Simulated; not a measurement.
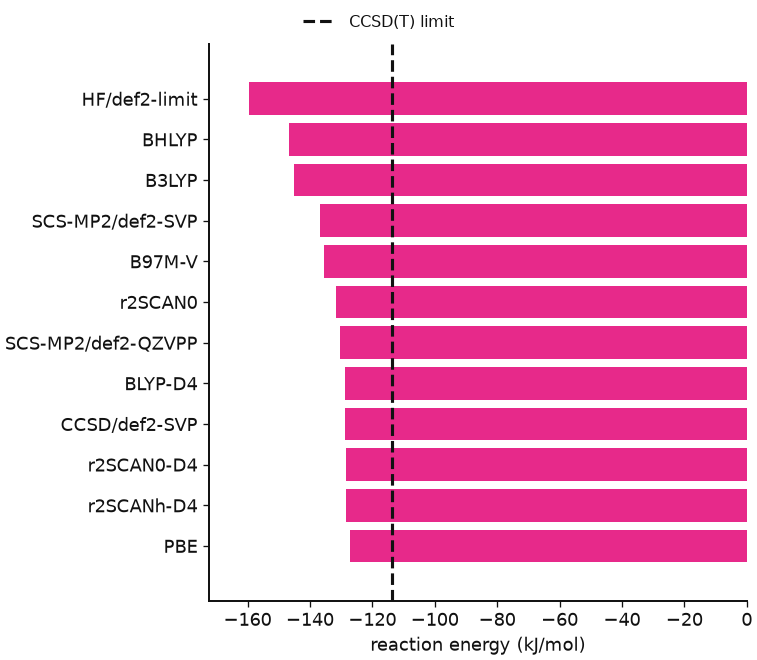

Electronic reaction energy of CH₈BGeInSe (C[Se][GeH2][BH][InH2]) + CH₃F (CF) → CH₅FGeSe (C[Se][GeH2][F]) + CH₆BIn (C[BH][InH2]) (SMILES in brackets) at several levels (functionals in def2-TZVPP unless a basis is named), isolated molecules at PBE0-D4 triple-zeta geometries, minima by their frequencies, no zero-point or thermal terms. The line is frozen-core CCSD(T) at the basis limit (MP2 extrapolated from triple and quadruple zeta, plus CCSD(T) less MP2 in a smaller set). No dispersion term is added to BHLYP, B3LYP, r2SCAN0 and PBE. The distance of SCS-MP2/def2-SVP, SCS-MP2/def2-QZVPP and CCSD/def2-SVP to the limit includes basis error. Core potentials past Kr. The limit lies 7.1 kJ/mol from CCSD(T)/def2-TZVPP, so the line itself is uncertain by a part of that.

**What do zero-point energy and temperature add?**

Zero-point change −3.2 kJ/mol; at 298.15 K and 1 bar the CCSD(T) limit plus thermal terms gives an enthalpy of reaction of −117.4 and a free energy of −126.3 kJ/mol (harmonic PBE0-D4 modes, ideal gas).

**Which level comes closest to the line (CCSD(T) limit), and which misses most?**

Closest PBE (−127.3 kJ/mol), against −113.6 kJ/mol; farthest HF/def2-limit (−159.6 kJ/mol).

Known limits of this run: no scalar relativity up to krypton; outer-core shells are correlated without core-valence functions, which makes the correlated values less sure; spin-orbit coupling is left out, and with In it can shift these values; one conformer of each flexible molecule.
